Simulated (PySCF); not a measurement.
**C4H10O: NMR shielding calculation**

The run: NMR shielding calculation of C4H10O (1-Propanol, 2-methyl-), SMILES CC(C)CO. Method and program: GIAO B3LYP/pcSseg-1 NMR shielding, non-relativistic, gas phase (PySCF 2.14.0).

The geometry comes from this level: GFN2-xTB, MD frame at 867 fs, 150 K. Figures and captions count atoms from 1; the log counts them from 0 in places.

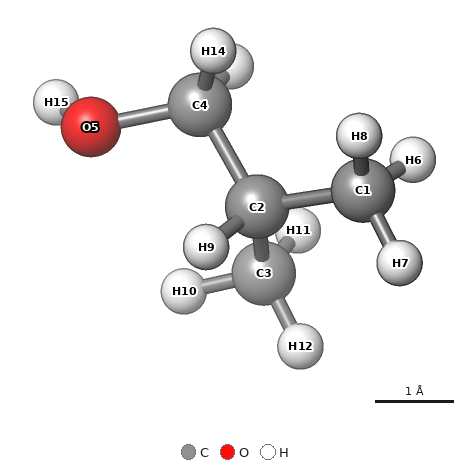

Fig. 1: The structure (ball-and-stick view, seen at a tilt; atoms are numbered from 1 in the order of the input). Bond lengths as drawn: C–C 1.52 to 1.55 Å, C–H 1.04 to 1.12 Å, C–O 1.45 Å and H–O 0.97 Å.

**Input file**
```
{"job": {"kind": "nmr", "xc": "B3LYP", "basis": "pcSseg-1", "pop": false}, "charge": 0, "multiplicity": 1}
C     -0.285065    -1.284780    -0.502508
C      0.299446    -0.001315     0.061033
C      0.108093     1.176989    -0.903005
C      1.798121    -0.102007     0.429203
O      2.134880     0.981538     1.325321
H      0.148645    -1.434940    -1.472532
H     -1.396879    -1.264249    -0.627322
H     -0.049356    -2.141058     0.135669
H     -0.206180     0.262890     0.995890
H      0.422406     2.098934    -0.379465
H      0.742693     1.054335    -1.714276
H     -0.915446     1.326325    -1.176139
H      2.463044    -0.085294    -0.452182
H      1.951719    -1.080326     0.900434
H      2.903826     1.532961     1.130581
```

The first line tells a small driver script what to run in PySCF; the rest is the geometry in Å.

Launched with:
```bash
OMP_NUM_THREADS=1 python <driver script> task.json out
```

**Output**
```
coarse grid: 11632 points
cycle   1  E = -233.4749210085  dE =  3.074e-01  |g| = 7.406e-01  |ddm| = 3.124e+00
cycle   2  E = -233.3623187726  dE =  1.126e-01  |g| = 1.076e+00  |ddm| = 1.565e+00
cycle   3  E = -233.5832103893  dE = -2.209e-01  |g| = 9.672e-02  |ddm| = 1.048e+00
cycle   4  E = -233.5847845401  dE = -1.574e-03  |g| = 3.948e-02  |ddm| = 9.868e-02
cycle   5  E = -233.5851463119  dE = -3.618e-04  |g| = 5.713e-03  |ddm| = 3.661e-02
cycle   6  E = -233.5851525193  dE = -6.207e-06  |g| = 2.223e-03  |ddm| = 6.219e-03
final grid: 109760 points
cycle   7  E = -233.6359579452  dE = -3.687e-05  |g| = 8.051e-03  |ddm| = 2.402e-02
cycle   8  E = -233.6359447513  dE =  1.319e-05  |g| = 1.104e-02  |ddm| = 1.553e-02
cycle   9  E = -233.6359737191  dE = -2.897e-05  |g| = 9.267e-04  |ddm| = 9.348e-03
cycle  10  E = -233.6359738639  dE = -1.448e-07  |g| = 2.332e-04  |ddm| = 8.845e-04
cycle  11  E = -233.6359738735  dE = -9.607e-09  |g| = 4.620e-05  |ddm| = 2.026e-04
cycle  12  E = -233.6359738739  dE = -4.150e-10  |g| = 1.658e-05  |ddm| = 4.633e-05
```

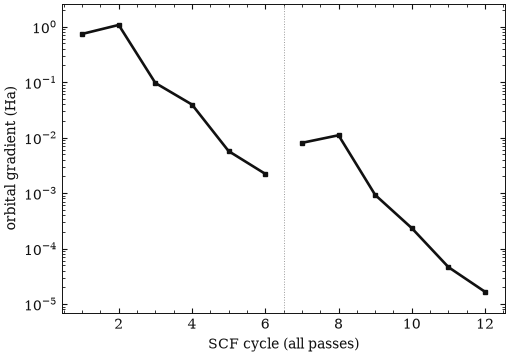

Fig. 2: Convergence of the self-consistent field: orbital gradient against the SCF cycle. The dotted line marks the change from a coarse to the final integration grid. The first 6 cycles use a coarse grid, the final grid takes over at cycle 7, and the field converges after 12 cycles in all.

```
converged SCF energy = -233.6359738739

GIAO shielding tensors (ppm)
atom      isotropic    diamagn.    paramagn.     s11        s22        s33       span
  0 C      160.456     246.266     -85.810    141.737    156.753    182.878     41.141
  1 C      143.641     244.278    -100.637    126.169    147.053    157.700     31.531
  2 C      161.789     247.011     -85.222    144.044    155.058    186.265     42.222
  3 C      101.065     243.537    -142.472     66.217     98.796    138.181     71.964
  4 O      299.135     386.632     -87.497    237.107    317.134    343.163    106.057
  5 H       31.529      31.108       0.421     27.947     29.814     36.824      8.877
  6 H       29.927      29.676       0.251     26.103     27.477     36.201     10.098
  7 H       30.660      30.134       0.526     26.298     28.608     37.074     10.776
  8 H       30.020      32.241      -2.221     26.723     29.168     34.170      7.447
  9 H       29.719      30.333      -0.614     25.114     28.978     35.064      9.951
 10 H       32.667      32.772      -0.105     29.542     30.564     37.896      8.354
 11 H       31.323      31.380      -0.057     27.203     29.043     37.722     10.519
 12 H       28.181      30.608      -2.427     24.477     28.653     31.412      6.935
 13 H       27.852      29.520      -1.668     22.732     29.507     31.317      8.586
 14 H       30.341      30.505      -0.164     23.084     24.845     43.094     20.010
```

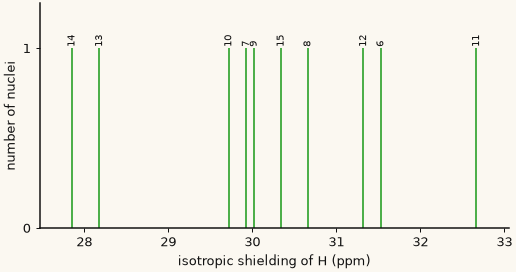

Fig. 3: Isotropic shieldings of the hydrogen nuclei in this fixed geometry, labelled by atom number; shielding grows to the right, so chemical shift grows to the left. The least shielded is H14 (27.9 ppm), the most shielded H11 (32.7 ppm).

**Results in brief**

```csv
quantity,value
outcome,converged
total energy,−233.635974 hartree
HOMO,−7.36 eV
LUMO,1.01 eV
dipole moment,1.43 D
"isotropic shielding, C",101.1 to 161.8 ppm
"isotropic shielding, O",299.1 ppm
"isotropic shielding, H",27.9 to 32.7 ppm
hardware,"1 CPU thread, shared host"
wall time,9.2 s
peak memory,0.67 GiB
```

Hardware: one thread of Arm Neoverse V2. The machine was shared with other jobs.
